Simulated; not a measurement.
# HfMo₂: electron–phonon coupling and the meshes behind it

HfMo₂ in the tetragonal space group I4/mmm; a = 3.224 Å and c = 10.081 Å. Computed with PBE. λ is the coupling constant of electrons and phonons, and the mesh of the coupling is the one on which the scattering of electrons was summed.

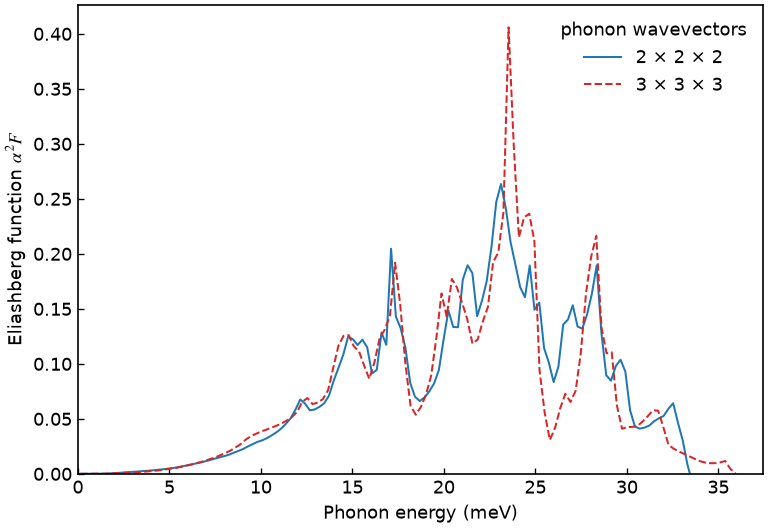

| phonon wavevectors | k-points | mesh of the coupling | λ | mean resistivity at 300 K (μΩ cm) |
| --- | --- | --- | --- | --- |
| 2 × 2 × 2 | 8 × 8 × 8 | 12 × 12 × 12 | 0.271 | 9.89 |
| 3 × 3 × 3 | 9 × 9 × 9 | 16 × 16 × 16 | 0.274 | 9.44 |

From the coarser to the finer set of meshes λ goes from 0.271 to 0.274, a change of 1.1 %. The meshes of electrons and phonons grow together, so the change belongs to both. How far the last value still is from that of endlessly fine meshes can't be read off these runs.

Spin–orbit coupling is left out; with Hf in the crystal it can change these values noticeably.

The structure was drawn up for calculations; no measured crystal of this kind stands behind it.

Wall times of the underlying runs (DFPT phonons and electron-phonon coupling, PBE, HfMo2, 3 atoms, cutoff 420 eV), all on 4 threads of Arm Neoverse V2, shared host:

| k-mesh | q-mesh | dense mesh | wall time |
| --- | --- | --- | --- |
| 8×8×8 | 2×2×2 | 12×12×12 | 2.8 min |
| 9×9×9 | 3×3×3 | 16×16×16 | 18 min |
